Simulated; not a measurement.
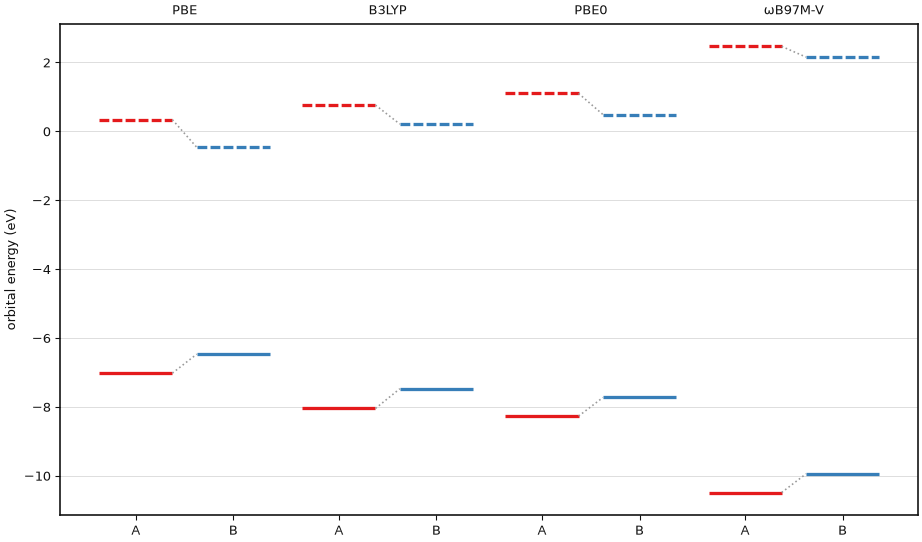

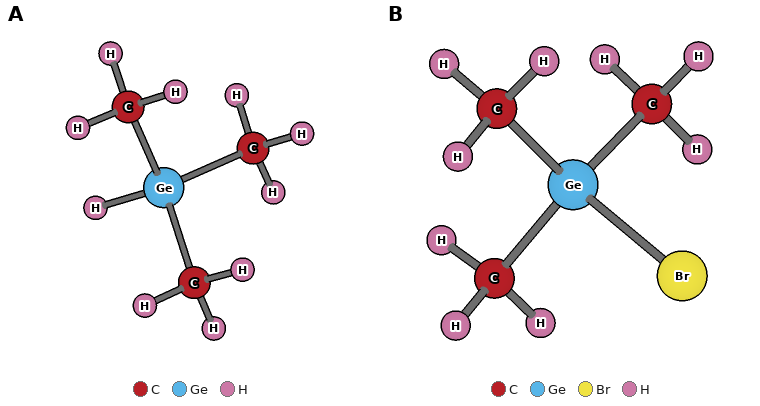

One change: A, C₃H₁₀Ge (SMILES [CH3][GeH]([CH3])[CH3]), becomes B, C₃H₉BrGe (SMILES [CH3][Ge]([CH3])([CH3])[Br]). H on Ge is replaced by Br. HOMO (solid) and LUMO (dashed) computed in def2-TZVPP at PBE0-D4/def2-TZVP geometries, both minima by their frequencies, gas phase. Empty levels above zero depend strongly on the basis.

Question: What does the change do to HOMO and LUMO?

Answer: PBE: the HOMO rises by 0.55 eV, the LUMO falls by 0.80 eV, and the separation goes from 7.36 to 6.00 eV. B3LYP: the HOMO rises by 0.57 eV, the LUMO falls by 0.55 eV, and the separation goes from 8.81 to 7.68 eV. PBE0: the HOMO rises by 0.54 eV, the LUMO falls by 0.61 eV, and the separation goes from 9.37 to 8.21 eV. ωB97M-V: the HOMO rises by 0.54 eV, the LUMO falls by 0.31 eV, and the separation goes from 12.95 to 12.10 eV.

Question: Do the functionals agree on the effect?

Answer: They agree on the direction for both levels; the HOMO shift lies between 0.54 and 0.57 eV and the LUMO shift between −0.80 and −0.31 eV, while the separations themselves differ by up to 6.1 eV between functionals.
